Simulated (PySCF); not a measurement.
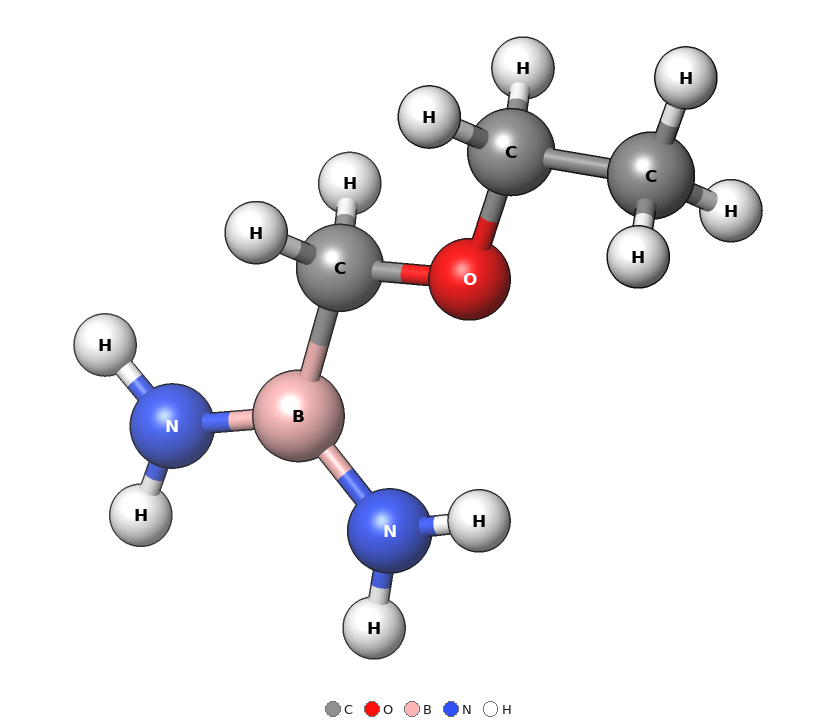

The geometry was computed by an optimisation with GFN2-xTB. No frequency run is at hand to confirm it as a minimum. Method: CAM-B3LYP/def2-SVPD, gas phase (PySCF 2.14.0). Excitations: vertical, linear response.

Question: Give the brightest of the 8 lowest singlets at this level.

Answer: 8.07 eV.

Question: Give the HOMO energy (Kohn–Sham orbital) at this level.

Answer: −8.22 eV.

Question: Give the LUMO energy (Kohn–Sham orbital) at this level.

Answer: 0.86 eV.

Question: Give the mean static polarisability at this level.

Answer: 73.9 bohr³.

The geometry is semi-empirical. Around B such bond lengths and angles can be off by a tenth of an ångström or more and by several degrees, and values that hang on the shape move with them.

Cost: the TDDFT CAM-B3LYP/def2-SVPD run behind this (18 atoms in its input) needed 1.9 min of wall time on one thread of Intel Xeon at 2.5 GHz, with a peak memory of 1 GiB. The host was shared with other jobs, which can slow a run.
